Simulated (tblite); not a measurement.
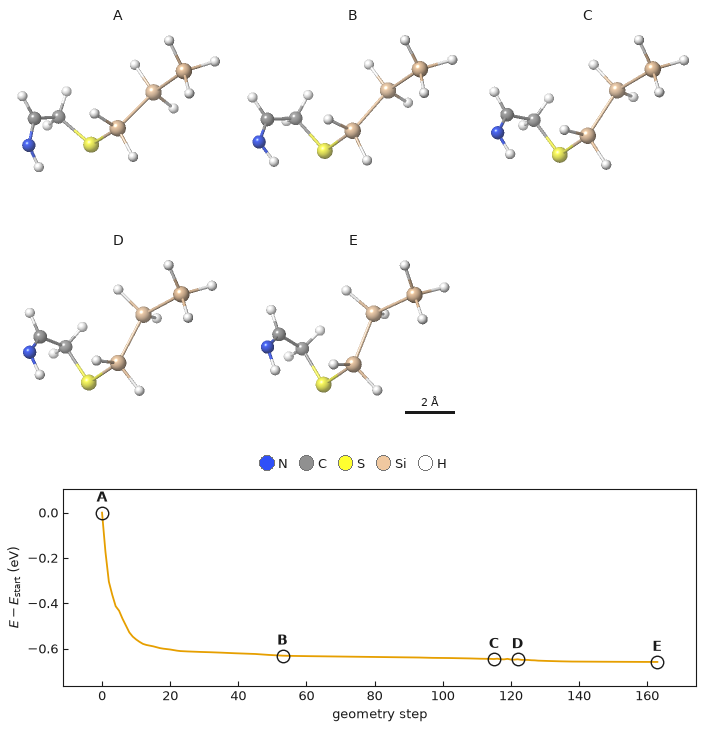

Frames of a relaxation of C₂H₁₁NSSi₃, marked on the history of the run. A ball-and-stick model, seen from a free direction.

Computed with tblite 0.8.0, GFN2-xTB geometry optimisation, gas phase. 

Describe the path.

After 163 geometry steps the energy has fallen by 0.659 eV. The largest move after the best rigid fit is that of an H atom, 1.29 Å. By element the largest moves are H 1.29 Å, N 1.01 Å, Si 0.65 Å, S 0.65 Å, C 0.57 Å. Some distances before and after: Si–Si 2.220 → 2.322 Å, Si–Si 2.231 → 2.312 Å, C–H 1.120 → 1.092 Å, C–N 1.274 → 1.249 Å. Bond angles that change, for instance: C–N–H 126.5° → 114.3°, C–S–Si 110.3° → 101.4°, N–C–C 120.1° → 128.8°. Among other motions, groups turn about S–Si by about 45°, Si–Si by about 25°, C–C by about 20°. From step 0 to 53: an H atom moves most (0.44 Å), energy −0.631 eV. From step 53 to 115: an H atom moves most (0.57 Å), energy −0.015 eV. From step 115 to 122: an H atom moves most (0.33 Å), energy −0.001 eV. From step 122 to 163: an H atom moves most (0.37 Å), energy −0.012 eV.

The GFN2-xTB geometry optimisation behind this (18 atoms in its input) took 2.8 s on one thread of Arm Neoverse N1, with a peak memory of 0.18 GiB. The host was shared with other jobs.
